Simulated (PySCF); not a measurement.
# C2H5NO2 (SMILES NC(O)=CO): PBE/cc-pVDZ

What is the vertical singlet–triplet gap of C2H5NO2 at PBE/cc-pVDZ? 

The calculation is run with PySCF 2.14.0.

## (1) The system as given

C2H5NO2: 10 atoms, total charge 0, spin state singlet. SMILES: `NC(O)=CO`. Geometry: relaxed at PBE0-D4/def2-TZVP.

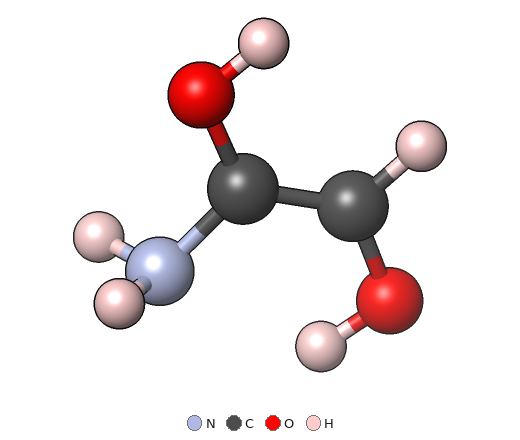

Viewed from a chosen angle; nitrogen light blue, carbon dark grey, oxygen red, hydrogen pink.

## (2) A single-point energy at PBE/cc-pVDZ

Input file input.py:

```python
# NC(O)=CO
from pyscf import gto, dft

mol = gto.M(
    atom=[
    ('N', (0.626700, 1.158600, 0.097800)),
    ('C', (0.030700, -0.020300, -0.380800)),
    ('O', (0.058900, -0.172600, -1.744700)),
    ('C', (-0.503100, -0.882600, 0.482800)),
    ('O', (-0.503500, -0.683100, 1.824900)),
    ('H', (0.167300, 1.983300, -0.272900)),
    ('H', (1.606000, 1.210300, -0.160600)),
    ('H', (-0.366300, -1.002700, -1.981800)),
    ('H', (-0.978200, -1.809000, 0.183000)),
    ('H', (-0.055400, 0.166900, 1.955000)),
],
    max_memory=1860,
    basis='cc-pvdz',
    verbose=3,
    spin=0,
)

ks = dft.RKS(mol)
ks.xc = 'pbe'
ks.conv_tol = 1e-10
ks.grids.level = 5
ks.kernel()
if not ks.converged:
    ks = ks.newton().run(ks.mo_coeff, ks.mo_occ)

e_tot = ks.e_tot
print('E(%s) = %.9f' % ('PBE', e_tot))
```

The run is started by

```
$ OMP_NUM_THREADS=1 python input.py
```

Log:

```text
converged SCF energy = -284.082224702154
E(PBE) = -284.082224702
```

Run time: 30 s. Hardware: 1 thread of Arm Neoverse V1, shared host; peak memory 0.48 GiB.

## (3) The triplet, same level

Input file job.py:

```python
from pyscf import gto, dft

mol = gto.M(
    atom=[
    ('N', (0.626700, 1.158600, 0.097800)),
    ('C', (0.030700, -0.020300, -0.380800)),
    ('O', (0.058900, -0.172600, -1.744700)),
    ('C', (-0.503100, -0.882600, 0.482800)),
    ('O', (-0.503500, -0.683100, 1.824900)),
    ('H', (0.167300, 1.983300, -0.272900)),
    ('H', (1.606000, 1.210300, -0.160600)),
    ('H', (-0.366300, -1.002700, -1.981800)),
    ('H', (-0.978200, -1.809000, 0.183000)),
    ('H', (-0.055400, 0.166900, 1.955000)),
],
    basis='cc-pvdz',
    max_memory=1860,
    spin=2,
    charge=0,
    verbose=3,
)

calc0 = dft.UKS(mol, xc='pbe')
calc0.grids.level = 5
calc0.conv_tol = 1e-10
calc0.kernel()
if not calc0.converged:
    calc0 = calc0.newton().run(calc0.mo_coeff, calc0.mo_occ)

etot = calc0.e_tot
print(f'total energy: {etot:.8f} hartree')
```

The run is started by

```
$ OMP_NUM_THREADS=1 python job.py
```

Log:

```text
WARN: HOMO -0.040900191369869 >= LUMO -0.249784997410401

WARN: HOMO 0.0490632937345037 >= LUMO -0.0335702238619979

WARN: HOMO -0.0126867427342274 >= LUMO -0.149784833931926

WARN: HOMO -0.00359810293857921 >= LUMO -0.133346974848088

WARN: HOMO 0.00126674549628358 >= LUMO -0.122885419793973

WARN: HOMO -0.00084934912984469 >= LUMO -0.12331513291368

WARN: HOMO -0.000546676689645587 >= LUMO -0.122206651194116

WARN: HOMO -0.000355922159041899 >= LUMO -0.121825278080678

WARN: HOMO -0.000717760133818413 >= LUMO -0.12209334078767

WARN: HOMO -0.000637929248409552 >= LUMO -0.122001765155273

WARN: HOMO -0.000646302039712499 >= LUMO -0.122004079442644

WARN: HOMO -0.000645992793351091 >= LUMO -0.122003761487478

WARN: HOMO -0.000646328519552153 >= LUMO -0.122004981581787

WARN: HOMO -0.000645741554493373 >= LUMO -0.122004296466797

converged SCF energy = -283.93059173526  <S^2> = 2.0044191  2S+1 = 3.0029446
total energy: -283.93059174 hartree
```

It took 53 s on 1 thread of Arm Neoverse V1, shared host; peak memory 0.51 GiB.

## (4) What came out

Level: PBE/cc-pVDZ.

| quantity | value |
| --- | --- |
| singlet: total energy | -284.08222 Eh |
| singlet: dipole moment | 1.54 D |
| singlet: HOMO energy | -4.02 eV |
| singlet: LUMO energy | 0.78 eV |
| singlet: HOMO–LUMO gap | 4.80 eV |
| triplet: total energy | -283.93059 Eh |
| triplet: dipole moment | 1.40 D |
| triplet: HOMO energy (highest over α and β) | -0.02 eV |
| triplet: ⟨S²⟩ | 2.004 |
| vertical energy of the triplet above the singlet | 4.126 eV |

What this shows: At this shape the triplet lies 4.13 eV (95 kcal/mol) above the singlet. Mulliken charges (triplet) run from -0.14 on N1 to +0.13 on H8.
